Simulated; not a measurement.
# H-CC-F chair bilayer from above and from the side

H-CC-F chair bilayer; a = 2.545 Å in the plane. Cell and atoms were relaxed with PBEsol with D3(BJ) dispersion.

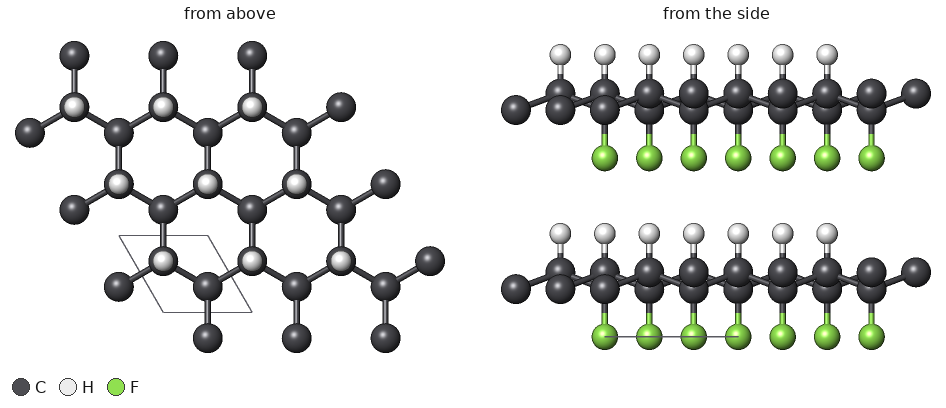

Two layers lie on one another. The gap between them, from the highest nuclei of one to the lowest of the next, measures 2.17 Å, and no bonds cross it. The closest atoms on its two sides are 2.62 Å apart. Each H has one C neighbour, 1.11 Å away.

Cost of the run (cell relaxation, PBEsol-D3(BJ), HC2F, 8 atoms, k-mesh 18×18×1, cutoff 420 eV): 56 s of wall time on 4 threads of Arm Neoverse V2, shared host.
